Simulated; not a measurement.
# Calculations on Si2H8SeO

**1. Relaxation**

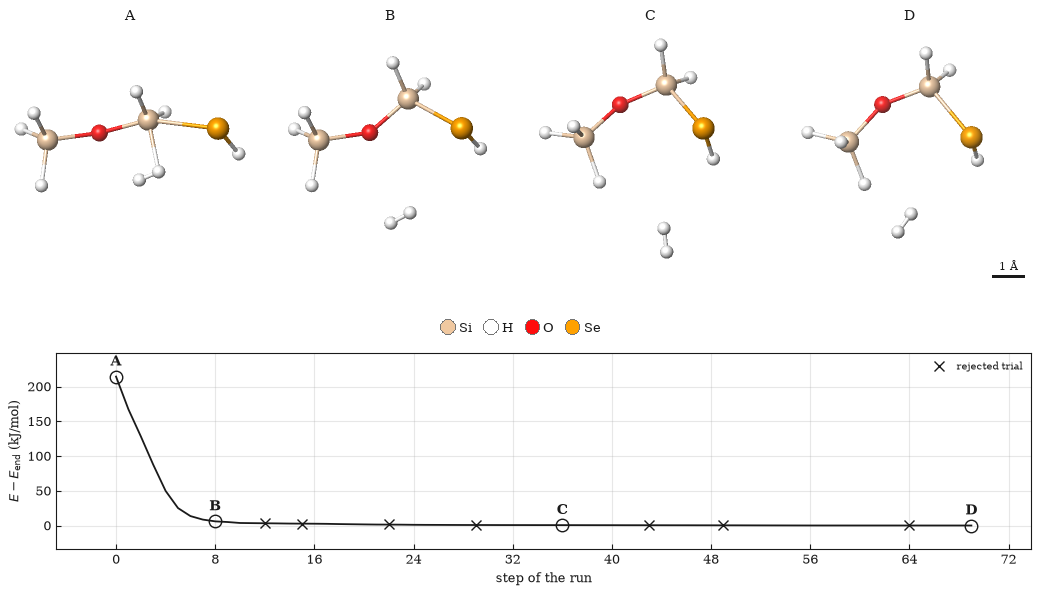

Frames of a relaxation of Si2H8SeO (started from a transition state, displaced along its imaginary mode), marked on the history of the run. Style: ball-and-stick. Shown face on.

Theory: RKS PBE0-D4/def2-TZVP. Settings: force threshold 0.005 eV/Å; at most 200 steps.

**Describe the path.**

The largest move after the best rigid fit is that of an H atom, 2.44 Å. By element the largest moves are H 2.44 Å, Si 1.14 Å, Se 0.97 Å, O 0.92 Å. Near-neighbour distances that change, for instance: H–Si 1.939 → 5.289 Å, H–Si 1.740 → 4.609 Å, Se–Si 2.390 → 2.276 Å, O–Si 1.723 → 1.630 Å. Bonds break, among them: H–Si (1.74 → 4.61 Å). Bond angles that change, for instance: O–Si–Se 159.8° → 112.7°, H–Si–H 132.4° → 111.7°, H–Si–Se 92.8° → 110.3°. Among other motions, groups turn about O–Si by about 60°, O–Si by about 20°. Over 62 accepted moves (69 points after the start) the energy falls by 214.3 kJ/mol. Largest force component: 3.1 eV/Å at the start, 0.0042 eV/Å at the end. The line search rejected the trial steps at points 12, 15, 22, 29, 43, 49, 64 of the run, counted from 0. The run took 2.7 min on 8 threads of Arm Neoverse V2, on a shared host. From step 0 to 8: an H atom moves most (1.38 Å), energy −208.3 kJ/mol. From step 8 to 36: an H atom moves most (1.15 Å), energy −5.40 kJ/mol. From step 36 to 69: an H atom moves most (1.14 Å), energy −0.55 kJ/mol.

```csv
step,"E − E(0), kJ/mol","largest force component, eV/Å",note
0,0.00,3.1140,
1,-47.15,1.1315,
2,-86.04,1.0366,
3,-126.79,1.0028,
4,-164.54,0.4813,
5,-189.23,0.4778,
6,-200.72,0.4254,
7,-205.78,0.1565,
8,-208.34,0.2007,
9,-209.28,0.4697,
10,-210.67,0.0462,
13,-211.27,0.0620,
16,-211.71,0.0629,
19,-212.47,0.1242,
22,-212.81,0.1610,rejected
26,-213.43,0.1097,
29,-213.53,0.0862,rejected
32,-213.67,0.0741,
35,-213.71,0.0649,
38,-213.79,0.0383,
41,-213.86,0.0643,
44,-213.91,0.0583,
47,-213.99,0.0672,
50,-214.04,0.0394,
53,-214.16,0.0342,
57,-214.27,0.0200,
60,-214.27,0.0089,
63,-214.28,0.0139,
66,-214.28,0.0140,
69,-214.29,0.0042,
```

**2. Relaxation**

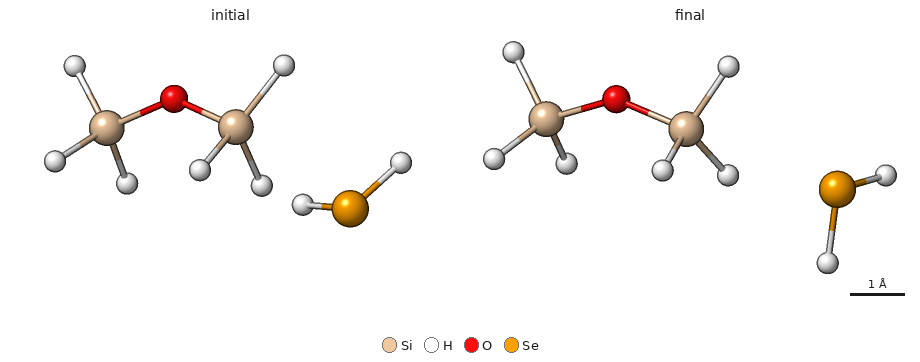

The structure of Si$_{2}$H$_{8}$SeO (started from a transition state, displaced along its imaginary mode) before (left) and after (right) a relaxation, at one scale.

A ball-and-stick model, seen at a tilt.

The calculation used an electronic-structure code, RKS PBE0-D4/def2-TZVP.

Input
```yaml
crystal:
  periodic: [false, false, false]
  atoms:
    - {symbol: Si, position_ang: [0.243071, 0.667418, 0.356409]}
    - {symbol: H, position_ang: [1.063427, -0.332146, -0.493454]}
    - {symbol: O, position_ang: [-1.162983, 0.304833, -0.300635]}
    - {symbol: Si, position_ang: [-2.088679, -0.976844, -0.613935]}
    - {symbol: H, position_ang: [0.474122, 2.156893, 0.211666]}
    - {symbol: H, position_ang: [0.259199, 0.009544, 1.723989]}
    - {symbol: H, position_ang: [2.023107, -0.052299, 0.076716]}
    - {symbol: Se, position_ang: [3.026866, 0.680498, 1.065123]}
    - {symbol: H, position_ang: [-2.439641, -1.656688, 0.676598]}
    - {symbol: H, position_ang: [-1.392019, -1.984410, -1.474026]}
    - {symbol: H, position_ang: [-3.302738, -0.473355, -1.293044]}
    - {symbol: H, position_ang: [3.296167, 1.656456, 0.064494]}
basis:
  gaussian: {orbitals: def2-TZVP}
hamiltonian: {xc: pbe0, dispersion: d4}
relax: {f_tol: 0.005, max_steps: 200}
```

Launched with:
```bash
dft run in.yaml --threads 8 --pin off --events-out ev --progress --plain --max-ram 19148MiB
```

Q: Describe what moved and what it gained.

A: H7 moves most after the best rigid fit: 2.08 Å. Largest moves by element: H 2.08 Å, Se 0.74 Å, Si 0.44 Å, O 0.35 Å. Near-neighbour distances that change, for instance: Si1–H7 1.940 → 3.899 Å, Si1–Se8 2.873 → 3.531 Å, H7–Se8 1.588 → 1.467 Å, Si1–H2 1.547 → 1.486 Å. Bond angles that change, for instance: H2–Si1–O3 95.4° → 109.1°, H5–Si1–H6 120.7° → 110.7°, H2–Si1–H5 120.1° → 110.6°. After 38 accepted moves (40 points after the start) the energy has fallen by 27.3 kcal/mol. The largest force component goes from 1.3 to 0.0032 eV/Å. The line search rejected the trial steps at points 8, 14 of the run, counted from 0. The forces were under the threshold at step 18 (counted from 0), but the run went on from there. The run took 85 s on 8 threads of Arm Neoverse V2, on a shared host.

**3. Reaction**

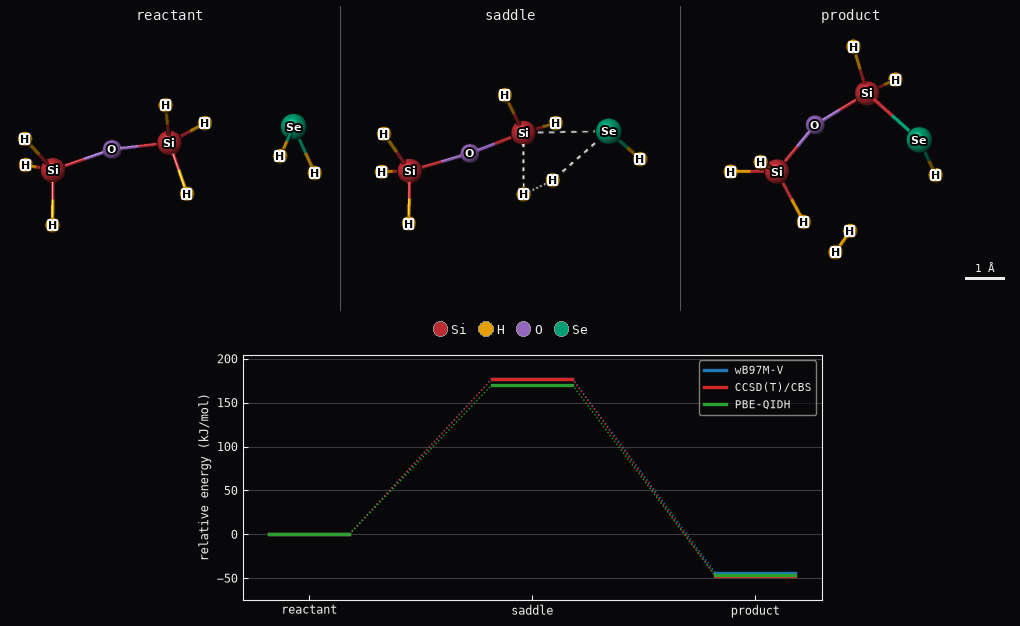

A reaction step of Si2H8SeO, with its energy diagram. The picture is a ball-and-stick view, seen at a tilt. Dashed sticks mark bonds that form or break.

Stationary points at PBE0-D4/def2-TZVP, single-point energies with wB97M-V, CCSD(T)/CBS, PBE-QIDH (def2-TZVPP where no basis is named). The energies are electronic, without zero-point or thermal terms, and both ends are the minima reached downhill from the saddle, with any fragments still in contact. CCSD(T)/CBS stands for a frozen-core estimate: MP2 correlation extrapolated from def2-TZVPP and def2-QZVPP, CCSD(T) minus MP2 from the smaller set.

Question: What happens, and what does it cost?

Answer: Counted by bonded pieces, the reactant holds H₂Se + Si₂H₆O and the product holds H₂ + Si₂H₆SeO. From the reactant over the saddle to the product, bonds form: Se–Si (3.53 → 2.63 → 2.28 Å), H–H (3.35 → 0.91 → 0.75 Å). Bonds break: H–Si (1.49 → 1.73 → 5.29 Å), H–Se (1.47 → 1.96 → 3.32 Å). The saddle has one imaginary mode, 808i cm⁻¹. With wB97M-V the barrier is 177.5 kJ/mol from the reactant and 221.1 kJ/mol from the product, and the product lies 43.6 kJ/mol below the reactant.

```tsv
level	barrier from the reactant (kJ/mol)	barrier from the product (kJ/mol)	the product less the reactant (kJ/mol)
wB97M-V	177.5	221.1	−43.6
CCSD(T)/CBS	176.9	224.6	−47.7
PBE-QIDH	170.3	216.9	−46.6
```

Against CCSD(T)/CBS, wB97M-V comes closest on the barrier from the reactant (+0.5 kJ/mol) and PBE-QIDH misses most (−6.6 kJ/mol).

Limits of the set-up: the start holds two separate molecules, 3.3 Å apart at their closest, whose relative position is a soft coordinate.
